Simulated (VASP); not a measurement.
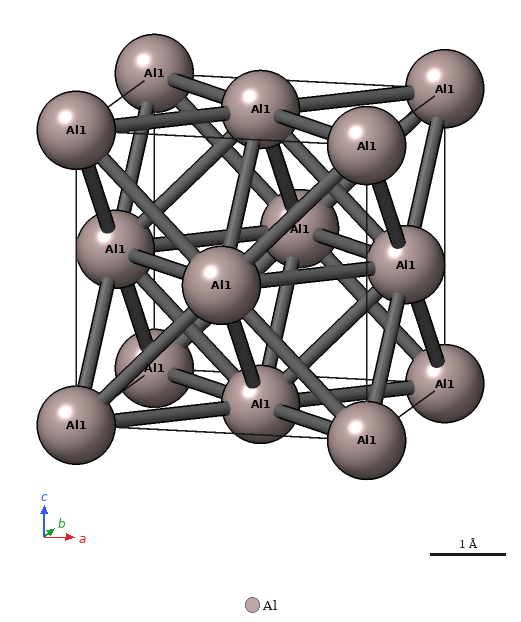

Fig. 1: The input geometry (ball-and-stick view of the cell 4 times as large as that of the calculation, set on its symmetry axes, seen slightly off an axis; atoms are numbered from 1 in the order of the input). Near neighbours in the crystal (not all of them lie inside the picture): Al has 12 Al at 2.86 Å.

Al: potential calculation

The run: potential calculation of Al (1 atom in the cell). Method and program: Kohn-Sham DFT of a periodic cell, PBE, VASP PAW PBE potentials, recommended, no spin polarisation (VASP 6.6.1).

The structure was built on a prototype by a generator; it need not be a known phase.

## INCAR
```
SYSTEM = Al
ALGO     = Normal         ! electronic algorithm
EDIFF    = 1E-6           ! SCF threshold, eV
ENCUT    = 230            ! plane-wave cutoff, eV
GGA      = PE             ! functional
ISIF     = 2              ! what is computed and relaxed
ISMEAR   = 1              ! smearing method
LASPH    = .True.         ! aspherical terms in the spheres
LCHARG   = .True.         ! write CHGCAR
LREAL    = .False.        ! projectors in reciprocal space
LVHAR    = .True.       
LWAVE    = .False.        ! write WAVECAR
NELM     = 80             ! most SCF steps
PREC     = Accurate       ! precision mode
SIGMA    = 0.1            ! smearing width, eV
```

## KPOINTS
```
k-points
0
Gamma
  18 18 18
  0 0 0
```

## POSCAR
```
Al                                      
1.0
   -0.0000000000      2.0212563973      2.0212563973
    2.0212563973      0.0000000000      2.0212563973
    2.0212563973      2.0212563973      0.0000000000
  Al            
     1
Direct
     0.0000000000000000    0.0000000000000000    0.0000000000000000
```

Machine: 1 thread of Intel Xeon (Granite Rapids), 176 GiB of memory available, shared host.

Run as:
```bash
cat potpaw_PBE.64/Al/POTCAR > POTCAR
mpirun -np 1 vasp_std > vasp.out
```

## OSZICAR
```
N       E                     dE             d eps       ncg     rms          rms(c)
DAV:   1    -0.306628051009E+01   -0.30663E+01   -0.55937E+02  2395   0.154E+02
DAV:   2    -0.375055284091E+01   -0.68427E+00   -0.67131E+00  2705   0.177E+01
DAV:   3    -0.375305705559E+01   -0.25042E-02   -0.25041E-02  2485   0.109E+00
DAV:   4    -0.375305994859E+01   -0.28930E-05   -0.28923E-05  2600   0.359E-02
DAV:   5    -0.375305995263E+01   -0.40309E-08   -0.49374E-08  2585   0.121E-03    0.167E+00
DAV:   6    -0.374021781031E+01    0.12842E-01   -0.14944E-03  2360   0.245E-01    0.949E-01
DAV:   7    -0.373063870973E+01    0.95791E-02   -0.45692E-03  2290   0.411E-01    0.188E-01
DAV:   8    -0.373062276215E+01    0.15948E-04   -0.17698E-05  2465   0.396E-02    0.300E-02
DAV:   9    -0.373062032708E+01    0.24351E-05   -0.12171E-06  2230   0.682E-03    0.620E-04
DAV:  10    -0.373062016083E+01    0.16626E-06   -0.52955E-09  1190   0.687E-04
   1 F= -.37306202E+01 E0= -.37303880E+01  d E =-.696474E-03
```

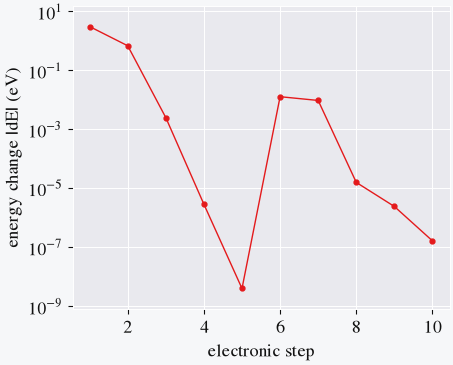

Fig. 2: Convergence of the self-consistent field: energy change |dE| against the electronic step. It takes 10 electronic steps. The density is held fixed in the first few steps, and dE rises again when its update begins.

## Parts of OUTCAR
```
SYSTEM = Al
   EDIFF = 1E-6
   ENCUT = 230
   GGA = PE
   ISIF = 2
   ISMEAR = 1
   LASPH = .True.
   LREAL = .False.
   NELM = 80
   PREC = Accurate

 ion  position               nearest neighbor table
   1  0.000  0.000  0.000-

  LATTYP: Found a face centered cubic cell.
 ALAT       =     4.0425127946

  Lattice vectors:

 A1 = (   0.0000000000,   2.0212563973,   2.0212563973)
 A2 = (   2.0212563973,   0.0000000000,   2.0212563973)
 A3 = (   2.0212563973,   2.0212563973,   0.0000000000)

Analysis of symmetry for initial positions (statically):
=====================================================================
 Subroutine PRICEL returns:
 Original cell was already a primitive cell.

 Routine SETGRP: Setting up the symmetry group for a
 face centered cubic supercell.

 Subroutine GETGRP returns: Found 48 space group operations
 (whereof 48 operations were pure point group operations)
 out of a pool of 48 trial point group operations.

The static configuration has the point symmetry O_h .

Analysis of symmetry for dynamics (positions and initial velocities):
=====================================================================
 Subroutine PRICEL returns:
 Original cell was already a primitive cell.

 Routine SETGRP: Setting up the symmetry group for a
 face centered cubic supercell.

 Subroutine GETGRP returns: Found 48 space group operations
 (whereof 48 operations were pure point group operations)
 out of a pool of 48 trial point group operations.

The dynamic configuration has the point symmetry O_h .

 Subroutine INISYM returns: Found 48 space group operations
 (whereof 48 operations are pure point group operations),
 and found     1 'primitive' translations

----------------------------------------------------------------------------------------

                                     Primitive cell

  volume of cell :      16.5156

  direct lattice vectors                    reciprocal lattice vectors
     0.000000000  2.021256397  2.021256397    -0.247370893  0.247370893  0.247370893
     2.021256397  0.000000000  2.021256397     0.247370893 -0.247370893  0.247370893
     2.021256397  2.021256397  0.000000000     0.247370893  0.247370893 -0.247370893

  length of vectors
     2.858488210  2.858488210  2.858488210     0.428458955  0.428458955  0.428458955

  position of ions in fractional coordinates (direct lattice)
     0.000000000  0.000000000  0.000000000

  ion indices of the primitive-cell ions
   primitive index   ion index
                 1           1

----------------------------------------------------------------------------------------

 KPOINTS: k-points

Automatic generation of k-mesh.
 Grid dimensions read from file:
 generate k-points for:   18   18   18

 Generating k-lattice:

  Cartesian coordinates                     Fractional coordinates (reciprocal lattice)
    -0.013742827  0.013742827  0.013742827     0.055555556  0.000000000  0.000000000
     0.013742827 -0.013742827  0.013742827     0.000000000  0.055555556  0.000000000
     0.013742827  0.013742827 -0.013742827     0.000000000  0.000000000  0.055555556

  Length of vectors
     0.023803275  0.023803275  0.023803275

  Shift w.r.t. Gamma in fractional coordinates (k-lattice)
     0.000000000  0.000000000  0.000000000

 Subroutine IBZKPT returns following result:
 ===========================================

 Found    195 irreducible k-points:

 Following reciprocal coordinates:
            Coordinates               Weight
  0.000000  0.000000  0.000000      1.000000
  0.055556  0.000000  0.000000      8.000000
  0.111111  0.000000  0.000000      8.000000
  0.166667  0.000000  0.000000      8.000000
  0.222222  0.000000  0.000000      8.000000
  0.277778  0.000000  0.000000      8.000000
  0.333333  0.000000  0.000000      8.000000
  0.388889  0.000000  0.000000      8.000000
  0.444444  0.000000  0.000000      8.000000
  0.500000  0.000000  0.000000      4.000000
  0.055556  0.055556  0.000000      6.000000
  0.111111  0.055556  0.000000     24.000000
  0.166667  0.055556  0.000000     24.000000
  0.222222  0.055556  0.000000     24.000000
  0.277778  0.055556  0.000000     24.000000
  0.333333  0.055556  0.000000     24.000000
  0.388889  0.055556  0.000000     24.000000
  0.444444  0.055556  0.000000     24.000000
  0.500000  0.055556  0.000000     24.000000
 -0.444444  0.055556  0.000000     24.000000
 -0.388889  0.055556  0.000000     24.000000
 -0.333333  0.055556  0.000000     24.000000
 -0.277778  0.055556  0.000000     24.000000
 -0.222222  0.055556  0.000000     24.000000
 [... further k-points ...]
   k-points           NKPTS =    195   k-points in BZ     NKDIM =    195   number of bands    NBANDS=      5
   number of dos      NEDOS =    301   number of ions     NIONS =      1
   total plane-waves  NPLWV =   2744
   dimension x,y,z NGX =    14 NGY =   14 NGZ =   14
   dimension x,y,z NGXF=    28 NGYF=   28 NGZF=   28
   ions per type =               1
   NGX,Y,Z   is equivalent  to a cutoff of   8.14,  8.14,  8.14 a.u.
   NGXF,Y,Z  is equivalent  to a cutoff of  16.28, 16.28, 16.28 a.u.
 SYSTEM =  Al
   PREC   = accura    normal or accurate (medium, high low for compatibility)
   ISTART =      0    job   : 0-new  1-cont  2-samecut
   ICHARG =      2    charge: 1-file 2-atom 10-const
   ISPIN  =      1    spin polarized calculation?
   LNONCOLLINEAR =      F non collinear calculations
   LSORBIT =      F    spin-orbit coupling
   LASPH  =      T    aspherical Exc in radial PAW
   ENCUT  =  230.0 eV  16.90 Ry    4.11 a.u.   3.53  3.53  3.53*2*pi/ulx,y,z
   NELM   =     80;   NELMIN=  2; NELMDL= -5     # of ELM steps
   EDIFF  = 0.1E-05   stopping-criterion for ELM
   LREAL  =      F    real-space projection
   EDIFFG = 0.1E-04   stopping-criterion for IOM
   NSW    =      0    number of steps for IOM
   IBRION =     -1    ionic relax: 0-MD 1-quasi-New 2-CG
   NFREE  =      0    steps in history (QN), initial steepest desc. (CG)
   ISIF   =      2    stress and relaxation
   ISYM   =      2    0-nonsym 1-usesym 2-fastsym
   POTIM  = 0.5000    time-step for ionic-motion
   TEBEG  =    0.0;   TEEND  =   0.0 temperature during run
   PSTRESS=    0.0 pullay stress
   NELECT =       3.0000    total number of electrons
   NUPDOWN=      -1.0000    fix difference up-down
   EMIN   =  10.00;   EMAX   =-10.00  energy-range for DOS
   EFERMI =   0.00;   METHOD = LEGACY
   ISMEAR =     1;   SIGMA  =   0.10  broadening in eV -4-tet -1-fermi 0-gaus
   EFERMI_NEDOS =   21; number of points for ismear=-14 and -15
   IALGO  =     38    algorithm
   IMIX   =      4    mixing-type and parameters
     AMIX     =   0.40;   BMIX     =  1.00
     AMIX_MAG =   1.60;   BMIX_MAG =  1.00
  volume/ion in A,a.u.               =      16.52       111.45
  Fermi-wavevector in a.u.,A,eV,Ry     =   0.927151  1.752061 11.695692  0.859609
  Thomas-Fermi vector in A             =   2.053190
   LORBIT       =      0    0 simple, 1 ext, 2 COOP (PROOUT), +10 PAW based schemes
   GGA     = PE    functional components
   LHFCALC =     F    Hartree Fock is set to
   AEXX    =    0.0000 exact exchange contribution
   IVDW    =     0    specifies the selected vdW correction
   LEPSILON=     F    determine dielectric tensor
   LRPA    =     F    only Hartree local field effects (RPA)
 non-spin polarized calculation
 Methfessel and Paxton  Order N= 1 SIGMA  =   0.10
  energy-cutoff  :      230.00
  volume of cell :       16.52
 maximum number of plane-waves:       140
   NGX =  7   NGY =  7   NGZ =  7

 number of electron       3.0000000 magnetization

 Free energy of the ion-electron system (eV)
  ---------------------------------------------------
  ext. energy  EPLUGINS =         0.00000000
  ---------------------------------------------------
  free energy    TOTEN  =        -3.73062016 eV

  energy without entropy =       -3.72992369  energy(sigma->0) =       -3.73038800

 E-fermi :   7.9943     XC(G=0): -10.1929     alpha+bet :-14.8623

 val. band max:        7.9865342405   @ k =  -0.2778   0.2778   0.0556
 cond. band min:       8.0000126828   @ k =  -0.2778   0.5000   0.2222
 fundamental gap:      0.0134784423
 Fermi energy:         7.9942694230

 k-point     1 :       0.0000    0.0000    0.0000
  band No.  band energies     occupation
      1      -3.1347      2.00000
      2      20.6861      0.00000
      3      20.6861      0.00000
      4      20.6861      0.00000
      5      22.0949      0.00000

 k-point     2 :       0.0556    0.0000    0.0000
  band No.  band energies     occupation
      1      -3.0508      2.00000
      2      19.1353      0.00000
      3      20.3558      0.00000
      4      20.3558      0.00000
      5      22.5570      0.00000

 k-point     3 :       0.1111    0.0000    0.0000
  band No.  band energies     occupation
      1      -2.7994      2.00000
      2      16.9055      0.00000
      3      19.8297      0.00000
      4      19.8297      0.00000
      5      22.7603      0.00000

 k-point     4 :       0.1667    0.0000    0.0000
  band No.  band energies     occupation
      1      -2.3814      2.00000
      2      14.6543      0.00000
      3      19.3848      0.00000
      4      19.3848      0.00000
      5      22.5966      0.00000

 k-point     5 :       0.2222    0.0000    0.0000
  band No.  band energies     occupation
      1      -1.7984      2.00000
      2      12.4877      0.00000
      3      19.0474      0.00000
      4      19.0474      0.00000
      5      22.4297      0.00000

 k-point     6 :       0.2778    0.0000    0.0000
  band No.  band energies     occupation
      1      -1.0524      2.00000
      2      10.4305      0.00000
      3      18.8478      0.00000
      4      18.8478      0.00000
      5      22.3216      0.00000

 k-point     7 :       0.3333    0.0000    0.0000
  band No.  band energies     occupation
      1      -0.1457      2.00000
      2       8.4972     -0.00000
      3      18.7871      0.00000
      4      18.7871      0.00000
      5      21.3985      0.00000

 k-point     8 :       0.3889    0.0000    0.0000
  band No.  band energies     occupation
      1       0.9192      2.00000
      2       6.6979      2.00000
      3      18.8680      0.00000
      4      18.8680      0.00000
      5      20.6180      0.00000

 k-point     9 :       0.4444    0.0000    0.0000
  band No.  band energies     occupation
      1       2.1379      2.00000
      2       5.0373      2.00000
      3      19.0816      0.00000
      4      19.0817      0.00000
      5      19.9611      0.00000

 k-point    10 :       0.5000    0.0000    0.0000
  band No.  band energies     occupation
      1       3.4044      2.00000
      2       3.6226      2.00000
      3      19.3957      0.00000
      4      19.3957      0.00000
      5      19.5044      0.00000

 k-point    11 :       0.0556    0.0556    0.0000
  band No.  band energies     occupation
      1      -3.0229      2.00000
      2      19.6270      0.00000
      3      19.6270      0.00000
      4      19.9140      0.00000
      5      21.8267      0.00000

 k-point    12 :       0.1111    0.0556    0.0000
  band No.  band energies     occupation
      1      -2.8272      2.00000
      2      17.6758      0.00000
      3      18.9828      0.00000
      4      19.9596      0.00000
      5      21.9963      0.00000

 k-point    13 :       0.1667    0.0556    0.0000
  band No.  band energies     occupation
      1      -2.4649      2.00000
      2      15.4410      0.00000
      3      18.4565      0.00000
      4      19.7024      0.00000
      5      22.6666      0.00000

 k-point    14 :       0.2222    0.0556    0.0000
  band No.  band energies     occupation
      1      -1.9370      2.00000
      2      13.2557      0.00000
      3      18.0640      0.00000
      4      19.4025      0.00000
      5      22.1048      0.00000

 k-point    15 :       0.2778    0.0556    0.0000
  band No.  band energies     occupation
      1      -1.2454      2.00000
      2      11.1657      0.00000
      3      17.8113      0.00000
      4      19.1802      0.00000
      5      21.0317      0.00000

 k-point    16 :       0.3333    0.0556    0.0000
  band No.  band energies     occupation
      1      -0.3925      2.00000
      2       9.1928     -0.00000
      3      17.6945      0.00000
      4      19.0832      0.00000
      5      20.0548      0.00000

 k-point    17 :       0.3889    0.0556    0.0000
  band No.  band energies     occupation
      1       0.6194      2.00000
      2       7.3499      2.00000
      3      17.7260      0.00000
      4      19.1258      0.00000
      5      19.2123      0.00000

 k-point    18 :       0.4444    0.0556    0.0000
  band No.  band energies     occupation
      1       1.7871      2.00000
      2       5.6450      2.00000
      3      17.9029      0.00000
      4      18.5033      0.00000
      5      19.3194      0.00000

 k-point    19 :       0.5000    0.0556    0.0000
  band No.  band energies     occupation
      1       3.0984      2.00000
      2       4.0874      2.00000
      3      17.9384      0.00000
      4      18.2194      0.00000
      5      19.6502      0.00000

 k-point    20 :      -0.4444    0.0556    0.0000
  band No.  band energies     occupation
      1       2.6477      2.00000
      2       4.5873      2.00000
      3      17.5187      0.00000
      4      18.6785      0.00000
      5      20.1250      0.00000

 k-point    21 :      -0.3889    0.0556    0.0000
  band No.  band energies     occupation
      1       1.3811      2.00000
      2       6.1976      2.00000
      3      17.2449      0.00000
      4      19.2716      0.00000
      5      20.1645      0.00000

 k-point    22 :      -0.3333    0.0556    0.0000
  band No.  band energies     occupation
      1       0.2648      2.00000
      2       7.9489      1.68770
      3      17.1164      0.00000
      4      19.9064      0.00000
      5      20.1428      0.00000

 k-point    23 :      -0.2778    0.0556    0.0000
  band No.  band energies     occupation
      1      -0.6945      2.00000
      2       9.8354     -0.00000
      3      17.1367      0.00000
      4      20.0160      0.00000
      5      20.9343      0.00000

 k-point    24 :      -0.2222    0.0556    0.0000
  band No.  band energies     occupation
      1      -1.4940      2.00000
      2      11.8467      0.00000
      3      17.2998      0.00000
      4      20.1681      0.00000
      5      21.9238      0.00000

 [... further k-points ...]

------------------------ aborting loop because EDIFF is reached ----------------------------------------

  FORCE on cell =-STRESS in cart. coord.  units (eV):
  Direction    XX          YY          ZZ          XY          YZ          ZX
  --------------------------------------------------------------------------------------
  -------------------------------------------------------------------------------------
  Total       -0.0004836     -0.0004836     -0.0004836      0.0000000      0.0000000      0.0000000
  in kB       -0.0469108     -0.0469108     -0.0469108      0.0000000      0.0000000      0.0000000
  external PRESSURE =      -0.0469108 kB  Pullay stress =       0.0000000 kB

 VOLUME and BASIS-vectors are now :
 -----------------------------------------------------------------------------
  energy-cutoff  :      230.00
  volume of cell :       16.52
      direct lattice vectors                 reciprocal lattice vectors
     0.000000000  2.021256397  2.021256397    -0.247370893  0.247370893  0.247370893
     2.021256397  0.000000000  2.021256397     0.247370893 -0.247370893  0.247370893
     2.021256397  2.021256397  0.000000000     0.247370893  0.247370893 -0.247370893

 POSITION                                       TOTAL-FORCE (eV/Angst)
 -----------------------------------------------------------------------------------
      0.00000      0.00000      0.00000        -0.000000      0.000000      0.000000
 -----------------------------------------------------------------------------------
    total drift:                               -0.000000      0.000000      0.000000

  FREE ENERGIE OF THE ION-ELECTRON SYSTEM (eV)
  ---------------------------------------------------
  free  energy   TOTEN  =        -3.7306201608 eV

  energy  without entropy=       -3.7299236864  energy(sigma->0) =       -3.73038800
```

## CONTCAR
```
Al
   1.00000000000000
     0.0000000000000000    2.0212563973000002    2.0212563973000002
     2.0212563973000002    0.0000000000000000    2.0212563973000002
     2.0212563973000002    2.0212563973000002    0.0000000000000000
  Al
     1
Direct
     0.0000000000000000    0.0000000000000000    0.0000000000000000

  0.00000000E+00  0.00000000E+00  0.00000000E+00
```

## Results in brief

| quantity | value |
| --- | --- |
| outcome | converged |
| space group (tolerance 0.01 Å) | Fm-3m (225) |
| electrons treated | 3 |
| free energy | −3.7306 eV |
| Fermi energy of the self-consistent step | 7.994 eV |
| gap on the k-point mesh | none (metallic) |
| pressure | 0.00 GPa |
| largest force (length of the vector) | under 0.001 eV/Å |
| wall time | 1.3 s |
| peak memory | 0.1 GiB |
